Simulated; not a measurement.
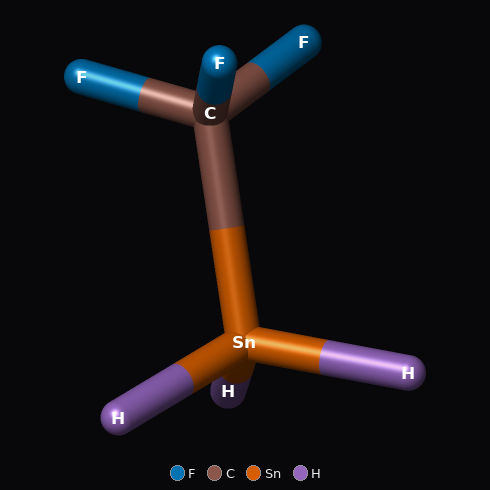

The structure as it stands in the input.

The calculation was set up as follows.

```yaml
crystal:
  periodic: [false, false, false]
  atoms:
    - {symbol: F, position_ang: [0.798966, -1.026055, 1.564398]}
    - {symbol: C, position_ang: [0.805526, -0.719998, 0.254938]}
    - {symbol: F, position_ang: [0.684396, -1.879965, -0.414536]}
    - {symbol: F, position_ang: [2.029565, -0.237839, -0.023988]}
    - {symbol: Sn, position_ang: [-0.787861, 0.710299, -0.270523]}
    - {symbol: H, position_ang: [-0.512642, 2.116334, 0.643121]}
    - {symbol: H, position_ang: [-0.659276, 1.004935, -1.939095]}
    - {symbol: H, position_ang: [-2.266574, -0.024910, 0.129886]}
basis:
  gaussian: {orbitals: def2-SVP}
hamiltonian: {xc: {name: PBE}}
md: {timestep: 0.5 fs, n_steps: 20, ensemble: nvt_nose_hoover, temperature: 700, initial_velocities: maxwell_boltzmann, seed: 958}
```

It was started with:

```sh
dft run in.yaml --threads 2 --pin off --events-out ev --progress --plain --max-ram 22528MiB --backend cpu
```

Output (its end):

```
mean field -15050.48338356 eV, -553.0950627617 hartree, gradient 1.4e-5 eV, S^2 0.000000; 0 other end points of the search recorded, 0 dependent functions left out
the calculation of the forces begins
reference -15050.48341957 eV, -553.0950640853 hartree; 29, 29 occupied and 68, 68 virtual orbitals, 1067 factors
md step    19: t =     9.50 fs  T =   442.2 K  F+E_penalty+E_count = -15050.48338356 eV  E_kin = 0.342956 eV  conserved = -15050.14129687 eV  (28 SCF iters)
these checks for a lower state are left out or cut short: starts, cluster_reference, orbital_swaps, neighbouring_geometries, increment
1067 factors; their error is unknown
mean field -15050.46232102 eV, -553.0942887278 hartree, gradient 1.4e-5 eV, S^2 0.000000; 0 other end points of the search recorded, 0 dependent functions left out
the calculation of the forces begins
reference -15050.46235702 eV, -553.0942900505 hartree; 29, 29 occupied and 68, 68 virtual orbitals, 1067 factors
1067 factors; their error is unknown
mean field -15050.46232102 eV, -553.0942887278 hartree, gradient 1.4e-5 eV, S^2 0.000000; 1 other end points of the search recorded, 0 dependent functions left out
the calculation of the forces begins
reference -15050.46235702 eV, -553.0942900505 hartree; 29, 29 occupied and 68, 68 virtual orbitals, 1067 factors
md step    20: t =    10.00 fs  T =   415.3 K  F+E_penalty+E_count = -15050.46232102 eV  E_kin = 0.322078 eV  conserved = -15050.14121447 eV  (27 SCF iters)
Total energy: -15050.46235702 eV, -553.0942900505 hartree
Atom 0 at     0.866583    -1.076068     1.604185 Å, force    -0.287180    -0.209794     0.366182 eV/Å
Atom 1 at     0.794066    -0.765976     0.315071 Å, force     1.571505     1.087726    -1.274017 eV/Å
Atom 2 at     0.663501    -1.890045    -0.421105 Å, force     0.028046    -0.139423     0.237996 eV/Å
Atom 3 at     2.081925    -0.222835    -0.014927 Å, force    -1.603128    -0.556362     0.284791 eV/Å
Atom 4 at    -0.800265     0.720892    -0.283787 Å, force    -0.314375     0.071292    -0.348102 eV/Å
Atom 5 at    -0.588184     2.082248     0.780347 Å, force     0.107670    -0.018080    -0.281867 eV/Å
Atom 6 at    -0.742993     1.091482    -2.088841 Å, force     0.056421    -0.271342     1.283929 eV/Å
Atom 7 at    -2.377473     0.072751     0.191127 Å, force     0.441040     0.035983    -0.268912 eV/Å
Dipole moment:    -0.310579     0.188136    -0.073173 e Å
```

The calculation finished and met its thresholds.

Time and hardware: the run behind this (8 atoms in its input) took 23 s of wall time on 2 threads of AMD EPYC 7R13. The host was shared, and the program was a development build.
